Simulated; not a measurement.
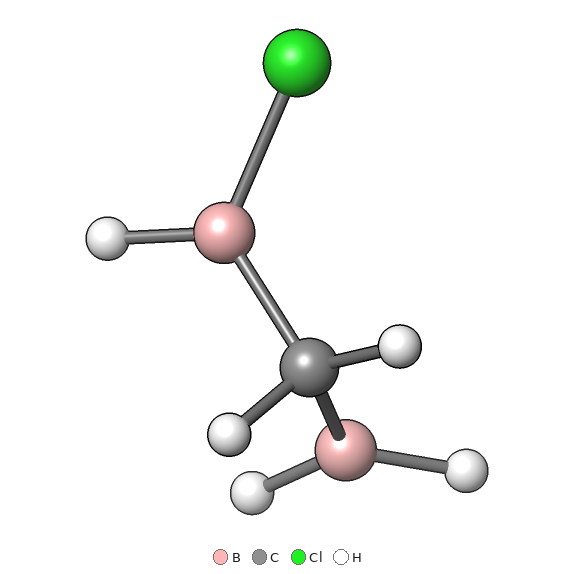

The picture shows the input geometry.

Input file:

```yaml
crystal:
  periodic: [false, false, false]
  atoms:
    - {symbol: B, position_ang: [-0.636656, 1.154846, 0.049426]}
    - {symbol: C, position_ang: [0.107040, -0.080962, 0.628003]}
    - {symbol: B, position_ang: [0.576168, -0.961281, -0.557352]}
    - {symbol: Cl, position_ang: [-0.128037, -2.535984, -0.849158]}
    - {symbol: H, position_ang: [-0.060531, 1.908502, -0.680613]}
    - {symbol: H, position_ang: [-1.785772, 1.362934, 0.306874]}
    - {symbol: H, position_ang: [1.049880, 0.334281, 1.023431]}
    - {symbol: H, position_ang: [-0.442751, -0.625838, 1.393926]}
    - {symbol: H, position_ang: [1.409160, -0.602800, -1.331836]}
basis:
  gaussian: {orbitals: "6-31G*"}
hamiltonian: {xc: {name: revPBE}, dispersion: d3bj}
md: {timestep: 2 fs, n_steps: 30, ensemble: nvt_langevin, temperature: 500, initial_velocities: maxwell_boltzmann, friction: 0.01, seed: 833}
```

Command:

```sh
dft run in.yaml --threads 2 --pin off --events-out ev --progress --plain --max-ram 4352MiB
```

Output (its end):

```
mean field -14990.10516726 eV, -550.8762042385 hartree, gradient 1.4e-5 eV, S^2 0.000000; 1 other end points of the search recorded, 0 dependent functions left out
the calculation of the forces begins
reference -14990.10520056 eV, -550.8762054622 hartree; 19, 19 occupied and 55, 55 virtual orbitals, 900 factors
md step    30: t =    60.00 fs  T =   475.0 K  F+E_penalty+E_count = -14990.52081771 eV  E_kin = 0.552611 eV  (27 SCF iters, 5 dispersion substeps)
Total energy: -14990.52085101 eV, -550.8914803347 hartree
Atom 0 at     0.011521     1.217369     0.385294 Å, force    -0.097118    -0.169001     0.089027 eV/Å
Atom 1 at     0.404608    -0.200669     0.843386 Å, force     0.850327    -0.855413     1.365790 eV/Å
Atom 2 at     0.753977    -1.122392    -0.424842 Å, force    -1.010310     0.358898     1.778405 eV/Å
Atom 3 at    -0.301550    -2.360500    -1.021982 Å, force    -1.143521    -0.734615    -0.107379 eV/Å
Atom 4 at     0.501264     1.733433    -0.524972 Å, force     0.851405     0.387888    -1.205043 eV/Å
Atom 5 at    -0.760098     1.914072     0.912498 Å, force    -0.839571     0.349233     0.792244 eV/Å
Atom 6 at     1.482101     0.120418     1.260132 Å, force    -1.631744    -0.550350    -0.446050 eV/Å
Atom 7 at    -0.270700    -0.601430     1.729327 Å, force     1.345825     0.435871    -1.690619 eV/Å
Atom 8 at     1.693897    -1.164950    -1.071708 Å, force     1.674707     0.777489    -0.576374 eV/Å
Dipole moment:     0.149316     0.118882     0.217592 e Å
```

Self-consistency was reached.

Timing: the run behind this (9 atoms in its input) needed 34 s of wall time on 2 threads of Arm Neoverse V1. The host was shared, and the program was a development build.
